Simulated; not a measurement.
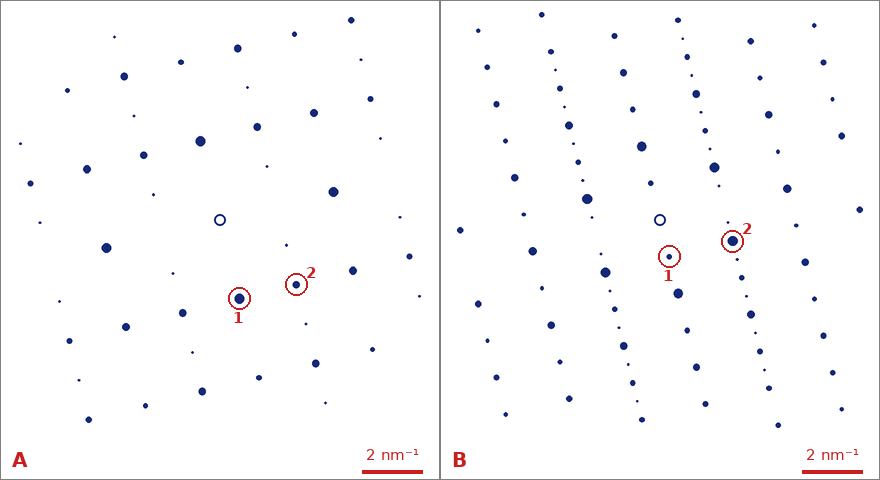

Kinematic electron diffraction patterns (120 kV, B = 0.5 Å², same scale) along [100] of the run's own cell, for the start and the end of one relaxation of Rb2H with DFT PBE, scalar-relativistic, plane waves, PAW. k mesh 8×8×6. The start is a generated model structure, and the relaxation ends in the nearest stationary point of its symmetry, not necessarily the ground state. Spot 1 is 0 0 -2 and spot 2 is 0 1 -2 in both.

Start structure:

```
CELL_PARAMETERS angstrom
5.07633 0.00000 0.00000
0.00000 5.07633 0.00000
0.00000 0.00000 7.30797
ATOMIC_POSITIONS crystal
Rb 0.00000 0.50000 0.20300
Rb 0.00000 0.50000 0.70300
Rb 0.50000 0.00000 0.29700
Rb 0.50000 0.00000 0.79700
H 0.00000 0.00000 0.00000
H 0.50000 0.50000 0.50000
```

Which pattern belongs to the start structure, and which to the relaxed one?

A is the start: its cell gives d(1) = 3.654 Å, d(2) = 2.966 Å and an angle of 35.7°. B is the relaxed structure, with d(1) = 7.826 Å (+114.2 %), d(2) = 3.920 Å (+32.2 %) and 59.9°.

Name reflections whose intensity changes strongly on relaxation.

0 2 -2 goes from 41 to 1.4 % of the strongest spot; 0 0 2 goes from 100 to 7 % of the strongest spot; 0 0 4 goes from 8.3 to 87 % of the strongest spot.

Summarise the relaxation behind the change.

The volume changed by +70.5 % to 53.51 Å³ an atom; with the mean shift removed, the atoms moved by up to 1.41 Å relative to the cell; the space group stayed P4_2/nmc (No. 137); the free energy fell by 230 meV an atom. Relaxed cell: a = 4.529 Å, b = 4.529 Å, c = 15.651 Å, α = 90.00°, β = 90.00°, γ = 90.00°.

Time and hardware: the PBE cell relaxation behind this (6 atoms in its input) took 22 min on one thread of Arm Neoverse N1, with a peak memory of 0.68 GiB. Command: `dft run input.yaml --threads 1 --pin off --max-ram 2560MiB --backend cpu --events-out ev --progress --plain --runs-dir out`. The host was shared with other jobs. The program was a development build.
